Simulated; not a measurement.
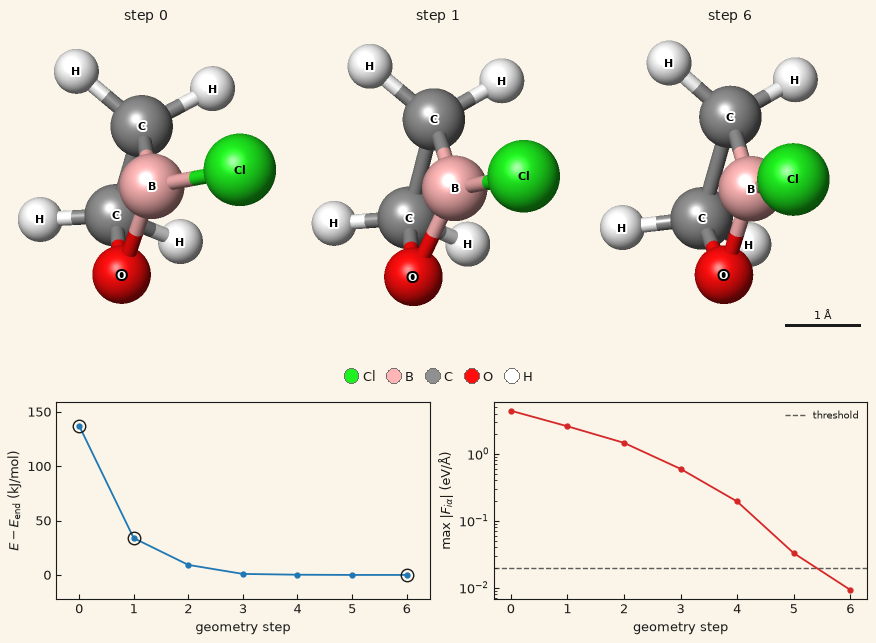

Frames of a relaxation of C2H4BClO, marked on the history of the run. A ball-and-stick model, seen from a free direction.

The run was meant to prepare an end point of a later path (hydrogen shift) calculation, from a guessed geometry; whether the relaxed structure still is that end point isn't judged here.

Level of theory: UKS PBE0-D4/def2-SVP. (collinear spin; force threshold 0.02 eV/Å; at most 50 steps)

Describe the path.

The largest move after the best rigid fit is that of the Cl atom, 0.45 Å. By element the largest moves are Cl 0.45 Å, B 0.27 Å, O 0.25 Å, H 0.24 Å, C 0.15 Å. Near-neighbour distances that change, for instance: B–O 1.511 → 1.357 Å, C–C 1.427 → 1.536 Å, B–Cl 1.800 → 1.747 Å, C–H 1.148 → 1.100 Å. Among the angles between lasting bonds that change: C–B–O 83.9° → 96.6°, B–C–C 91.0° → 79.2°, Cl–B–C 129.2° → 138.0°. The energy falls by 137.3 kJ/mol in 6 geometry steps. The largest force component goes from 4.4 to 0.0093 eV/Å. From step 0 to 1: the B atom moves most (0.20 Å), energy −103.4 kJ/mol. From step 1 to 6: the Cl atom moves most (0.31 Å), energy −33.9 kJ/mol.

| step | E − E(0), kJ/mol | largest force component, eV/Å |
| --- | --- | --- |
| 0 | 0.00 | 4.4221 |
| 1 | -103.42 | 2.5885 |
| 2 | -128.06 | 1.4638 |
| 3 | -136.36 | 0.5970 |
| 4 | -137.09 | 0.1942 |
| 5 | -137.29 | 0.0328 |
| 6 | -137.30 | 0.0093 |

Timing: the PBE0-D4/def2-SVP relaxation behind this (9 atoms in its input) took 28 s on 2 threads of Arm Neoverse V1, with a peak memory of 0.26 GiB. Command: `dft run input.yaml --threads 2 --pin off --max-ram 3072MiB --backend cpu --events-out ev --progress --plain --runs-dir out`. The host was shared, so the time is rough. The program was a development build.
